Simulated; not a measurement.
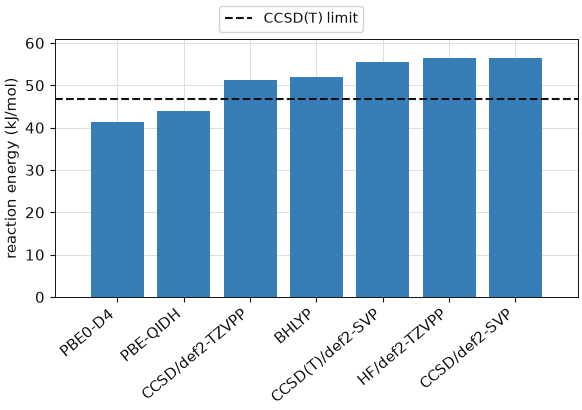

Electronic reaction energy of C₂H₆BFO₂ (COB(F)OC) + HCl (Cl) → CH₃BClFO (COB(F)Cl) + CH₄O (CO) (SMILES in brackets) at several levels (functionals in def2-TZVPP unless a basis is named), isolated molecules at PBE0-D4 triple-zeta geometries, minima by their frequencies, no zero-point or thermal terms. The line is frozen-core CCSD(T) at the basis limit (MP2 extrapolated from triple and quadruple zeta, plus CCSD(T) less MP2 in a smaller set). PBE-QIDH holds a correlation term that converges slowly with the basis, so part of the distance to the limit is basis error. No dispersion term is added to PBE-QIDH and BHLYP. The distance of CCSD/def2-TZVPP, CCSD(T)/def2-SVP and CCSD/def2-SVP to the limit includes basis error.

What range do the values span, the line included?

From 41.3 kJ/mol (PBE0-D4) to 56.4 kJ/mol (CCSD/def2-SVP).

Give the values.

| level | kJ/mol | less CCSD(T) limit |
| --- | --- | --- |
| PBE0-D4 | 41.3 | −5.5 |
| PBE-QIDH | 43.9 | −2.9 |
| CCSD/def2-TZVPP | 51.3 | 4.5 |
| BHLYP | 51.9 | 5.1 |
| CCSD(T)/def2-SVP | 55.5 | 8.7 |
| HF/def2-TZVPP | 56.4 | 9.6 |
| CCSD/def2-SVP | 56.4 | 9.6 |
| CCSD(T) limit | 46.8 | 0.0 |

Known limits of this run: one conformer of each flexible molecule.
